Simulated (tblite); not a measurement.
Run report: Al4N4H7F, geometry relaxation

System: Al4N4H7F, SMILES [F][Al-]12[NH+]3[AlH-]4[NH+]5[AlH-]3[NH+]1[AlH-]5[NH+]42.
Method: GFN2-xTB geometry optimisation, gas phase (tblite 0.8.0).

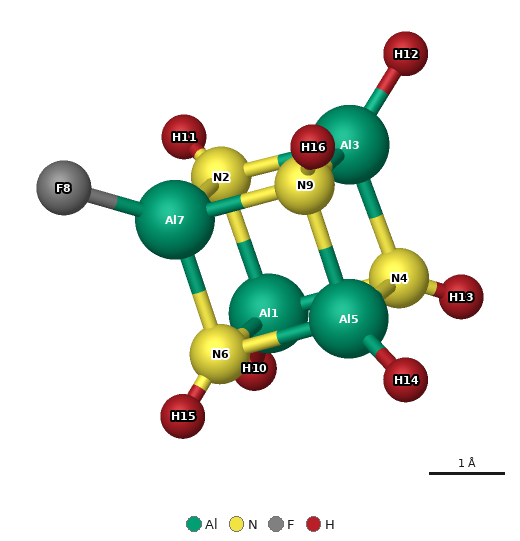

The input geometry (ball-and-stick view, seen at a tilt; atoms are numbered from 1 in the order of the input). Sticks mark near contacts. Bond lengths as drawn: Al–F 1.69 Å, Al–H 1.46 to 1.48 Å, Al–N 1.92 to 1.97 Å and H–N 0.95 to 0.99 Å.

The input
```
{"job": {"kind": "relax", "xc": "GFN2-xTB", "basis": "xTB"}, "charge": 0, "multiplicity": 1}
Al     1.089334    -0.439434     0.383664
N      1.079553     0.159974    -1.480919
Al     0.542705     1.922062    -0.861776
N      0.617686     1.358170     0.988005
Al    -1.251753     0.822653     0.875720
N     -0.768356    -0.962092     0.285581
Al    -0.826054    -0.345380    -1.536320
F     -1.549001    -1.165316    -2.820657
N     -1.343162     1.450603    -0.938756
H      2.168936    -1.241689     0.961615
H      1.718888    -0.038405    -2.154175
H      1.095549     3.175009    -1.363708
H      1.027638     1.809411     1.717328
H     -2.264205     1.131115     1.907509
H     -1.146190    -1.805053     0.640639
H     -2.045535     1.978901    -1.348003
```

The first line tells a small driver script what to run in tblite; the rest is the geometry in Å.

Run as:
```bash
OMP_NUM_THREADS=1 python <driver script> task.json out
```

Log
```
step      E/eV     max force
  0    -670.18201    3.400
  1    -670.41567    1.848
  2    -670.49050    0.716
  3    -670.51966    0.485
  4    -670.53778    0.459
  5    -670.55215    0.216
  6    -670.55455    0.114
  7    -670.55629    0.122
  8    -670.55753    0.107
  9    -670.55848    0.075
 10    -670.55897    0.055
 11    -670.55928    0.049
 12    -670.55958    0.049
 13    -670.55986    0.050
 14    -670.56005    0.035
 15    -670.56017    0.024
 16    -670.56025    0.020
 17    -670.56031    0.018
 18    -670.56035    0.015
 19    -670.56037    0.011
 20    -670.56039    0.009
 21    -670.56039    0.008
 22    -670.56040    0.006
```

Trajectory as extended XYZ (Å, eV, eV/Å), 14 of the 23 frames kept, from step=0 to step=22
```
16
Properties=species:S:1:pos:R:3:forces:R:3 step=0 energy=-670.18201
Al    1.0893   -0.4394    0.3837   -0.5340   0.6910  -0.5740
N     1.0796    0.1600   -1.4809   -2.4340   0.5420   2.3110
Al    0.5427    1.9221   -0.8618   -0.4220  -0.9600   0.3230
N     0.6177    1.3582    0.9880   -1.3140  -1.6660  -2.2530
Al   -1.2518    0.8227    0.8757    0.4540   0.0290  -0.4330
N    -0.7684   -0.9621    0.2856    0.3090   0.6410  -0.2260
Al   -0.8261   -0.3454   -1.5363    0.0120   0.0590  -0.4100
F    -1.5490   -1.1653   -2.8207    0.4170   0.4740   0.7480
N    -1.3432    1.4506   -0.9388    1.3920  -1.2260   0.5300
H     2.1689   -1.2417    0.9616    0.5180  -0.4170   0.3140
H     1.7189   -0.0384   -2.1542    2.2790  -0.7150  -2.3920
H     1.0955    3.1750   -1.3637    0.3080   0.7070  -0.2860
H     1.0276    1.8094    1.7173    1.4330   1.6150   2.5300
H    -2.2642    1.1311    1.9075   -0.3220   0.0610   0.3550
H    -1.1462   -1.8051    0.6406   -0.4800  -1.0490   0.3850
H    -2.0455    1.9789   -1.3480   -1.6150   1.2160  -0.9230
16
Properties=species:S:1:pos:R:3:forces:R:3 step=2 energy=-670.49050
Al    1.0813   -0.4292    0.3738    0.0010   0.0310  -0.1320
N     1.0538    0.1619   -1.4613    0.2660  -0.2990  -0.5940
Al    0.5351    1.9077   -0.8579   -0.1060  -0.0690  -0.0330
N     0.6064    1.3409    0.9707    0.2840   0.1970   0.6130
Al   -1.2458    0.8228    0.8690   -0.0100  -0.0130  -0.0580
N    -0.7670   -0.9589    0.2845   -0.1530  -0.2630   0.0700
Al   -0.8265   -0.3442   -1.5442    0.0690   0.1340   0.0190
F    -1.5398   -1.1549   -2.8044    0.1850   0.2080   0.3190
N    -1.3320    1.4370   -0.9394   -0.3620   0.0650  -0.4460
H     2.1789   -1.2497    0.9678    0.1580  -0.1320   0.1060
H     1.7460   -0.0471   -2.1825   -0.0860   0.0120   0.0960
H     1.1015    3.1886   -1.3692    0.1000   0.2220  -0.0930
H     1.0452    1.8296    1.7482    0.0030   0.0280  -0.0030
H    -2.2705    1.1323    1.9147   -0.1180   0.0150   0.1430
H    -1.1536   -1.8211    0.6461   -0.1080  -0.2240   0.0470
H    -2.0669    1.9949   -1.3600   -0.1240   0.0870  -0.0560
16
Properties=species:S:1:pos:R:3:forces:R:3 step=3 energy=-670.51966
Al    1.0808   -0.4279    0.3701    0.0590  -0.0150  -0.0760
N     1.0587    0.1550   -1.4742   -0.1970  -0.0790  -0.0220
Al    0.5322    1.9053   -0.8584   -0.0440  -0.0190  -0.0250
N     0.6125    1.3446    0.9842   -0.0320  -0.1070   0.0130
Al   -1.2457    0.8225    0.8673   -0.0110  -0.0040  -0.0280
N    -0.7705   -0.9649    0.2861   -0.0870  -0.1220   0.0270
Al   -0.8249   -0.3410   -1.5442    0.1310   0.1650   0.1440
F    -1.5350   -1.1495   -2.7960    0.0920   0.1020   0.1560
N    -1.3400    1.4378   -0.9499   -0.0900  -0.0690  -0.2190
H     2.1831   -1.2532    0.9706    0.0690  -0.0660   0.0510
H     1.7454   -0.0473   -2.1817    0.2930  -0.1070  -0.3080
H     1.1042    3.1945   -1.3717    0.0450   0.0990  -0.0450
H     1.0462    1.8312    1.7497    0.2090   0.2520   0.3590
H    -2.2736    1.1327    1.9184   -0.0630   0.0020   0.0760
H    -1.1565   -1.8272    0.6474   -0.1060  -0.2220   0.0430
H    -2.0709    1.9978   -1.3619   -0.2670   0.1900  -0.1470
16
Properties=species:S:1:pos:R:3:forces:R:3 step=5 energy=-670.55215
Al    1.0840   -0.4286    0.3629    0.0600  -0.0790   0.0490
N     1.0576    0.1425   -1.4932   -0.0110   0.0700   0.0870
Al    0.5267    1.9030   -0.8607    0.0230   0.0700   0.0050
N     0.6198    1.3455    1.0036   -0.0500  -0.0420  -0.1210
Al   -1.2470    0.8215    0.8643   -0.0230  -0.0190   0.0160
N    -0.7792   -0.9789    0.2904    0.0160   0.0160   0.0520
Al   -0.8168   -0.3294   -1.5364    0.0300   0.0170   0.1280
F    -1.5244   -1.1377   -2.7779   -0.0120  -0.0210  -0.0270
N    -1.3555    1.4373   -0.9741    0.0140   0.0700   0.0410
H     2.1913   -1.2605    0.9762   -0.0470   0.0250  -0.0340
H     1.7586   -0.0530   -2.1959    0.1150  -0.0730  -0.1680
H     1.1093    3.2057   -1.3766   -0.0380  -0.0920   0.0270
H     1.0571    1.8452    1.7682    0.0660   0.0810   0.1170
H    -2.2801    1.1331    1.9262    0.0330  -0.0170  -0.0450
H    -1.1656   -1.8459    0.6508   -0.0400  -0.0650  -0.0310
H    -2.0896    2.0107   -1.3720   -0.1350   0.0590  -0.0960
16
Properties=species:S:1:pos:R:3:forces:R:3 step=7 energy=-670.55629
Al    1.0866   -0.4318    0.3637   -0.0130   0.0120   0.0070
N     1.0604    0.1429   -1.4951    0.1170   0.0320  -0.0070
Al    0.5265    1.9054   -0.8605   -0.0080  -0.0140   0.0330
N     0.6207    1.3458    1.0046    0.0300   0.0360   0.0150
Al   -1.2481    0.8205    0.8643    0.0160   0.0020  -0.0120
N    -0.7801   -0.9814    0.2943    0.0200  -0.0090   0.0600
Al   -0.8148   -0.3273   -1.5303   -0.0130  -0.0150   0.0200
F    -1.5226   -1.1361   -2.7752    0.0170   0.0100   0.0290
N    -1.3591    1.4421   -0.9769   -0.0340   0.1040   0.0390
H     2.1908   -1.2610    0.9757   -0.0060  -0.0090  -0.0110
H     1.7633   -0.0567   -2.2034   -0.0540  -0.0210  -0.0030
H     1.1085    3.2035   -1.3763   -0.0160  -0.0440   0.0100
H     1.0601    1.8493    1.7736   -0.0390  -0.0390  -0.0640
H    -2.2798    1.1324    1.9254    0.0180  -0.0130  -0.0310
H    -1.1688   -1.8514    0.6494   -0.0140  -0.0040  -0.0490
H    -2.0977    2.0143   -1.3775   -0.0200  -0.0280  -0.0360
16
Properties=species:S:1:pos:R:3:forces:R:3 step=8 energy=-670.55753
Al    1.0873   -0.4328    0.3644   -0.0260   0.0460  -0.0130
N     1.0638    0.1444   -1.4949    0.0950   0.0070  -0.0170
Al    0.5264    1.9060   -0.8596   -0.0180  -0.0430   0.0320
N     0.6212    1.3464    1.0041    0.0320   0.0290   0.0350
Al   -1.2481    0.8202    0.8641    0.0270   0.0180  -0.0180
N    -0.7796   -0.9820    0.2970    0.0160  -0.0130   0.0400
Al   -0.8145   -0.3271   -1.5274   -0.0040   0.0060  -0.0050
F    -1.5219   -1.1357   -2.7741    0.0270   0.0220   0.0490
N    -1.3606    1.4463   -0.9761   -0.0360   0.0680   0.0250
H     2.1902   -1.2611    0.9751    0.0130  -0.0250   0.0020
H     1.7639   -0.0586   -2.2065   -0.0800  -0.0070   0.0300
H     1.1076    3.2012   -1.3758   -0.0020  -0.0110  -0.0010
H     1.0603    1.8498    1.7741   -0.0490  -0.0500  -0.0820
H    -2.2790    1.1317    1.9241    0.0050  -0.0110  -0.0160
H    -1.1702   -1.8533    0.6476   -0.0090   0.0050  -0.0440
H    -2.1011    2.0149   -1.3805    0.0100  -0.0440  -0.0170
16
Properties=species:S:1:pos:R:3:forces:R:3 step=10 energy=-670.55897
Al    1.0876   -0.4320    0.3648    0.0110   0.0260  -0.0050
N     1.0703    0.1468   -1.4938   -0.0190  -0.0120   0.0140
Al    0.5257    1.9051   -0.8572   -0.0040  -0.0140  -0.0020
N     0.6221    1.3472    1.0032   -0.0080  -0.0180  -0.0020
Al   -1.2469    0.8210    0.8632    0.0080   0.0260   0.0010
N    -0.7781   -0.9827    0.3017    0.0070   0.0040  -0.0110
Al   -0.8136   -0.3257   -1.5235    0.0230   0.0430   0.0030
F    -1.5199   -1.1343   -2.7706    0.0240   0.0190   0.0460
N    -1.3631    1.4534   -0.9736   -0.0050  -0.0200   0.0050
H     2.1899   -1.2623    0.9743    0.0110  -0.0210   0.0040
H     1.7620   -0.0616   -2.2102   -0.0420  -0.0040   0.0090
H     1.1064    3.1978   -1.3751    0.0070   0.0120  -0.0070
H     1.0592    1.8492    1.7724   -0.0120  -0.0070  -0.0190
H    -2.2778    1.1304    1.9218   -0.0070  -0.0060   0.0020
H    -1.1725   -1.8556    0.6434   -0.0060   0.0030  -0.0270
H    -2.1053    2.0140   -1.3852    0.0110  -0.0300  -0.0090
16
Properties=species:S:1:pos:R:3:forces:R:3 step=12 energy=-670.55958
Al    1.0885   -0.4303    0.3649    0.0290  -0.0290   0.0210
N     1.0715    0.1471   -1.4922   -0.0450   0.0010   0.0200
Al    0.5253    1.9041   -0.8566    0.0130   0.0310  -0.0210
N     0.6219    1.3462    1.0026   -0.0180  -0.0190  -0.0210
Al   -1.2460    0.8228    0.8631   -0.0150  -0.0030   0.0180
N    -0.7769   -0.9825    0.3027    0.0040   0.0200  -0.0210
Al   -0.8118   -0.3224   -1.5217    0.0150   0.0210   0.0240
F    -1.5176   -1.1325   -2.7662    0.0080   0.0040   0.0150
N    -1.3642    1.4548   -0.9721    0.0160  -0.0290  -0.0030
H     2.1904   -1.2642    0.9741   -0.0020  -0.0050  -0.0040
H     1.7584   -0.0631   -2.2110   -0.0030  -0.0100  -0.0200
H     1.1064    3.1971   -1.3753    0.0040   0.0040  -0.0030
H     1.0580    1.8485    1.7705    0.0130   0.0200   0.0230
H    -2.2778    1.1295    1.9209   -0.0090  -0.0020   0.0070
H    -1.1737   -1.8561    0.6398   -0.0010   0.0070  -0.0220
H    -2.1062    2.0116   -1.3877   -0.0070  -0.0100  -0.0130
16
Properties=species:S:1:pos:R:3:forces:R:3 step=14 energy=-670.56005
Al    1.0908   -0.4306    0.3662    0.0000  -0.0300   0.0170
N     1.0706    0.1471   -1.4906   -0.0010   0.0100  -0.0020
Al    0.5255    1.9050   -0.8572    0.0080   0.0230  -0.0070
N     0.6213    1.3449    1.0018    0.0040   0.0100   0.0010
Al   -1.2461    0.8241    0.8640   -0.0120  -0.0230   0.0130
N    -0.7758   -0.9814    0.3025    0.0030   0.0130  -0.0010
Al   -0.8095   -0.3186   -1.5189   -0.0090  -0.0190   0.0130
F    -1.5148   -1.1306   -2.7612   -0.0030  -0.0080  -0.0080
N    -1.3647    1.4546   -0.9714    0.0120   0.0050  -0.0060
H     2.1910   -1.2664    0.9738    0.0060  -0.0080  -0.0010
H     1.7543   -0.0649   -2.2124   -0.0040  -0.0070  -0.0110
H     1.1068    3.1972   -1.3758    0.0070   0.0120  -0.0060
H     1.0572    1.8486    1.7695    0.0060   0.0110   0.0110
H    -2.2787    1.1286    1.9208   -0.0140   0.0030   0.0130
H    -1.1748   -1.8558    0.6351    0.0030   0.0130  -0.0190
H    -2.1071    2.0084   -1.3905   -0.0050  -0.0080  -0.0060
16
Properties=species:S:1:pos:R:3:forces:R:3 step=15 energy=-670.56017
Al    1.0915   -0.4314    0.3670   -0.0120  -0.0100   0.0060
N     1.0703    0.1473   -1.4902    0.0140   0.0070  -0.0070
Al    0.5258    1.9058   -0.8576    0.0020   0.0070   0.0030
N     0.6212    1.3448    1.0017    0.0100   0.0150   0.0100
Al   -1.2465    0.8239    0.8646   -0.0040  -0.0160   0.0070
N    -0.7755   -0.9807    0.3024    0.0020   0.0060   0.0080
Al   -0.8091   -0.3179   -1.5179   -0.0110  -0.0210   0.0000
F    -1.5142   -1.1302   -2.7600   -0.0050  -0.0090  -0.0100
N    -1.3645    1.4547   -0.9714    0.0060   0.0140  -0.0040
H     2.1913   -1.2672    0.9738    0.0110  -0.0120   0.0030
H     1.7531   -0.0655   -2.2130   -0.0100  -0.0030  -0.0020
H     1.1071    3.1976   -1.3761    0.0090   0.0160  -0.0070
H     1.0572    1.8490    1.7695   -0.0010   0.0040   0.0000
H    -2.2793    1.1285    1.9211   -0.0140   0.0020   0.0130
H    -1.1750   -1.8555    0.6333    0.0010   0.0090  -0.0150
H    -2.1074    2.0074   -1.3914    0.0000  -0.0090  -0.0020
16
Properties=species:S:1:pos:R:3:forces:R:3 step=17 energy=-670.56031
Al    1.0917   -0.4325    0.3680   -0.0050   0.0160  -0.0060
N     1.0704    0.1480   -1.4899    0.0110   0.0000  -0.0010
Al    0.5262    1.9070   -0.8578    0.0000  -0.0060   0.0090
N     0.6215    1.3452    1.0018    0.0050   0.0050   0.0090
Al   -1.2470    0.8230    0.8656    0.0050   0.0090   0.0010
N    -0.7750   -0.9798    0.3027   -0.0010  -0.0040   0.0090
Al   -0.8091   -0.3181   -1.5168   -0.0030  -0.0040  -0.0130
F    -1.5137   -1.1304   -2.7593   -0.0050  -0.0100  -0.0070
N    -1.3639    1.4552   -0.9715    0.0000   0.0060   0.0030
H     2.1922   -1.2687    0.9738    0.0060  -0.0100   0.0020
H     1.7515   -0.0664   -2.2140   -0.0080   0.0000   0.0010
H     1.1078    3.1988   -1.3768    0.0060   0.0110  -0.0050
H     1.0573    1.8497    1.7697   -0.0030   0.0010  -0.0050
H    -2.2806    1.1284    1.9221   -0.0070  -0.0020   0.0060
H    -1.1753   -1.8547    0.6307   -0.0050  -0.0060  -0.0050
H    -2.1079    2.0059   -1.3925    0.0030  -0.0070   0.0010
16
Properties=species:S:1:pos:R:3:forces:R:3 step=19 energy=-670.56037
Al    1.0917   -0.4323    0.3683    0.0080   0.0070  -0.0010
N     1.0708    0.1483   -1.4897   -0.0040  -0.0010   0.0030
Al    0.5264    1.9073   -0.8574    0.0040   0.0040   0.0020
N     0.6217    1.3456    1.0021   -0.0030  -0.0010   0.0000
Al   -1.2470    0.8232    0.8661    0.0010   0.0110   0.0020
N    -0.7749   -0.9794    0.3032   -0.0030  -0.0020   0.0010
Al   -0.8092   -0.3184   -1.5169    0.0030   0.0050  -0.0050
F    -1.5138   -1.1311   -2.7595   -0.0020  -0.0070  -0.0030
N    -1.3635    1.4557   -0.9713    0.0020  -0.0050   0.0040
H     2.1928   -1.2698    0.9738   -0.0050  -0.0010  -0.0040
H     1.7504   -0.0669   -2.2145    0.0010  -0.0010  -0.0040
H     1.1085    3.1999   -1.3773    0.0010  -0.0010   0.0010
H     1.0573    1.8502    1.7697    0.0030   0.0060   0.0040
H    -2.2815    1.1282    1.9228    0.0000  -0.0030  -0.0010
H    -1.1757   -1.8548    0.6293   -0.0050  -0.0080   0.0000
H    -2.1080    2.0048   -1.3930    0.0000  -0.0020   0.0000
16
Properties=species:S:1:pos:R:3:forces:R:3 step=20 energy=-670.56039
Al    1.0919   -0.4319    0.3683    0.0060   0.0010   0.0010
N     1.0709    0.1483   -1.4896   -0.0050   0.0000   0.0020
Al    0.5266    1.9075   -0.8572    0.0040   0.0050  -0.0010
N     0.6218    1.3457    1.0023   -0.0020   0.0000  -0.0010
Al   -1.2469    0.8236    0.8663    0.0000   0.0050   0.0010
N    -0.7749   -0.9794    0.3034   -0.0030   0.0000  -0.0020
Al   -0.8091   -0.3183   -1.5171    0.0020   0.0030   0.0000
F    -1.5139   -1.1315   -2.7595    0.0000  -0.0040   0.0000
N    -1.3634    1.4557   -0.9712    0.0020  -0.0050   0.0020
H     2.1929   -1.2702    0.9737   -0.0070   0.0010  -0.0050
H     1.7501   -0.0670   -2.2147    0.0020  -0.0010  -0.0030
H     1.1087    3.2002   -1.3774    0.0000  -0.0040   0.0020
H     1.0573    1.8505    1.7697    0.0030   0.0060   0.0050
H    -2.2818    1.1281    1.9229    0.0010  -0.0030  -0.0020
H    -1.1759   -1.8550    0.6290   -0.0030  -0.0040   0.0000
H    -2.1080    2.0045   -1.3931    0.0000   0.0000   0.0000
16
Properties=species:S:1:pos:R:3:forces:R:3 step=22 energy=-670.56040
Al    1.0922   -0.4316    0.3683   -0.0040  -0.0010   0.0000
N     1.0708    0.1483   -1.4895    0.0000   0.0010  -0.0020
Al    0.5268    1.9078   -0.8571    0.0000   0.0000   0.0000
N     0.6218    1.3459    1.0025    0.0010   0.0040   0.0020
Al   -1.2469    0.8240    0.8664    0.0010  -0.0030  -0.0010
N    -0.7751   -0.9795    0.3035   -0.0010   0.0010  -0.0020
Al   -0.8090   -0.3183   -1.5173    0.0000  -0.0020   0.0030
F    -1.5139   -1.1319   -2.7595    0.0020  -0.0010   0.0040
N    -1.3632    1.4556   -0.9710    0.0010  -0.0010   0.0000
H     2.1926   -1.2704    0.9734   -0.0040   0.0000  -0.0040
H     1.7499   -0.0671   -2.2149    0.0000   0.0000   0.0000
H     1.1088    3.2002   -1.3774    0.0000  -0.0020   0.0020
H     1.0574    1.8509    1.7699    0.0010   0.0030   0.0010
H    -2.2820    1.1279    1.9230    0.0010  -0.0020  -0.0020
H    -1.1762   -1.8554    0.6287    0.0000   0.0020  -0.0010
H    -2.1079    2.0042   -1.3932    0.0010  -0.0010   0.0010
```

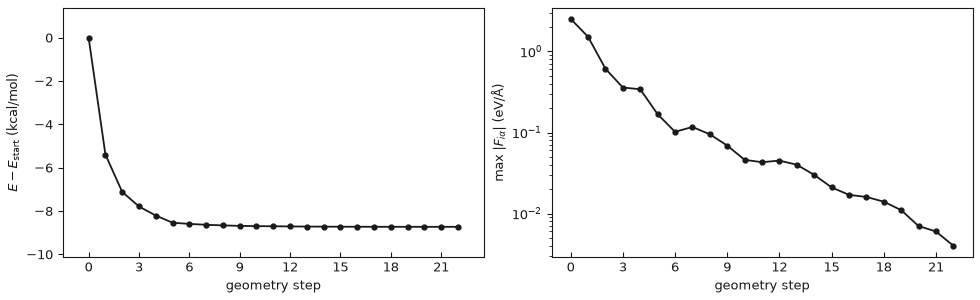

Progress of the relaxation, step by step (steps are counted from 0).

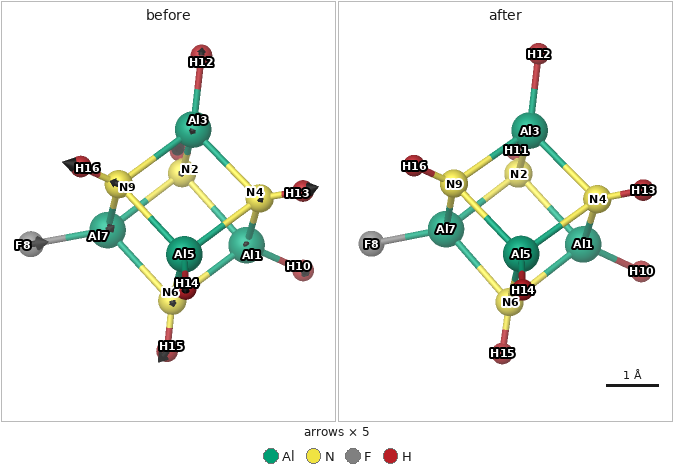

Before (left) and after (right) the relaxation, at one scale (ball-and-stick view, seen at a tilt). The black arrows give the displacements, magnified 5 times. After 22 geometry steps the energy has fallen by 8.73 kcal/mol. Largest force component: 2.5 eV/Å at the start, 0.004 eV/Å at the end. The atom that moves furthest after the best rigid fit is H16 (0.081 Å). By element the largest moves are H 0.081 Å, F 0.078 Å, N 0.038 Å, Al 0.037 Å. Among the contacts that change: N2–H11 0.949 → 1.017 Å, N9–H16 0.969 → 1.017 Å, Al1–H10 1.464 → 1.510 Å, Al7–F8 1.687 → 1.644 Å. Among the angles that change: N2–Al7–N9 90.7° → 93.0°, Al1–N6–H15 125.4° → 127.6°, Al1–N6–Al7 89.4° → 87.3°. (Atoms are counted from 1 in the order of the input.)

Summary

```tsv
quantity	value
outcome	converged
total energy	−670.5604 eV
hardware	1 CPU thread, shared host
wall time	0.54 s
peak memory	0.17 GiB
```

Hardware: one thread of Arm Neoverse V2. The machine was shared with other jobs.
